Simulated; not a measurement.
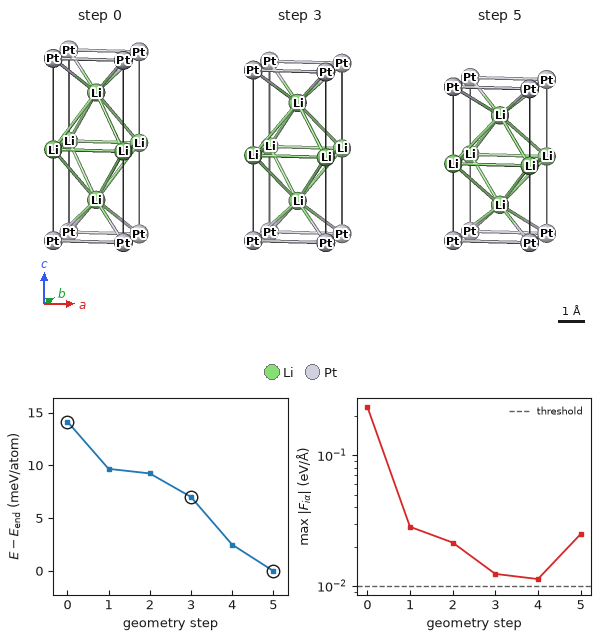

Frames of a relaxation of crystalline Li3Pt (a generated structure, set up in P4/mmm), marked on the history of the run. A ball-and-stick model of the cell of the calculation, seen slightly off an axis.

Level of theory: DFT PBE, scalar-relativistic, plane waves, PAW.

Input file:
```yaml
crystal:
  lattice:
    - [2.8570854323, 0.0, 0.0]
    - [0.0, 2.8570854323, 0.0]
    - [0.0, 0.0, 7.3011956744]
  atoms:
    - { symbol: Li, position: [0.5, 0.5, 0.79467] }
    - { symbol: Li, position: [0.0, 0.0, 0.5] }
    - { symbol: Li, position: [0.5, 0.5, 0.20533] }
    - { symbol: Pt, position: [0.0, 0.0, 0.0] }
basis:
  ecutwfc: 420
kpoints:
  mp_grid: { grid: [16, 16, 6] }
hamiltonian:
  xc: pbe
scf:
  occupations: { method: gaussian, width: 0.1 }
output:
  forces: true
  stress: true
  eigenvalues: true
relax:
  adjacent_minimum: "off"
  f_tol: 0.01
  max_steps: 30
  cell: { stress_tol: 0.1, fix: [volume] }
```

Launched with:
```bash
dft run input.yaml --threads 1 --pin off --max-ram 3072MiB --backend cpu --events-out ev --progress --plain --runs-dir out
```

Q: What happens along the run?

A: The run was cut off at its time limit before the relaxation converged, so the last structure is only a point on the way. The largest moves relative to the cell, 0.026 Å, are those of Li1 and Li3. Li1 goes along −c. Pt stays in place. The drawn cell changes at constant volume: a = b 2.857 → 3.109 Å (+8.8 %), c 7.301 → 6.165 Å (−15.6 %). Among the contacts that change: Li1–Li3 2.998 → 2.583 Å, Li1–Li1 2.857 → 3.109 Å, Pt4–Pt4 2.857 → 3.109 Å, Li1–Li2 2.951 → 2.836 Å. The space group stays P4/mmm (No. 123). After 5 geometry steps the energy has fallen by 14.1 meV per atom. Largest force component: 0.24 eV/Å at the start, 0.025 eV/Å at the end. The pressure goes from 3.55 to 0.23 GPa. From step 0 to 3: Li atoms move most (0.05 Å), energy −7.1 meV per atom. From step 3 to 5: Li atoms move most (0.02 Å), energy −7.0 meV per atom.

The PBE fixed-volume relaxation behind this (4 atoms in its input) was stopped at its time limit after 64 s of wall time on one thread of Arm Neoverse V2, with a peak memory of 0.44 GiB. The host was shared, so the time is rough. The program was a development build.
